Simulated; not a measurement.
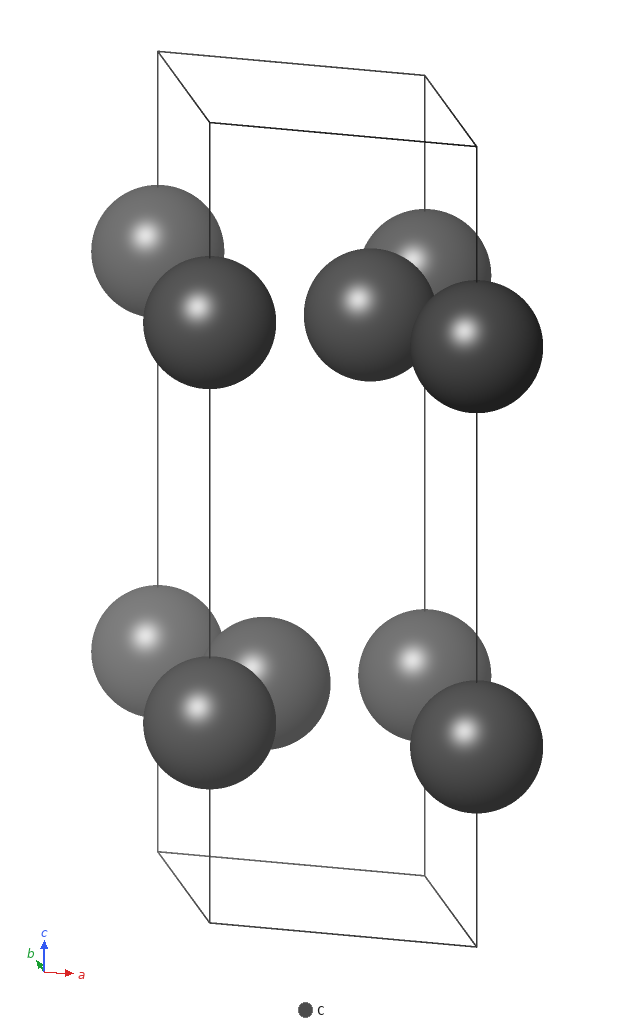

Crystal structure, spheres-only style, seen slightly off an axis. Thin lines show the conventional unit cell, with boundary atoms drawn in all their periodic places.

How many atoms make up the cell?

Answer. 4 (carbon), counting shared atoms by their share.

What lattice type does the structure have?

Answer. Primitive hexagonal.

Name the structure type.

Answer. Graphite type.

The model was built from a structure type known for this element. Earlier steps of the study may have refined or changed the cell and positions. A calculation with the program used it as input.

Cost: the PBEsol single point behind this (4 atoms in its input) took 12 s on 4 threads (processor not recorded). The program was a development build.
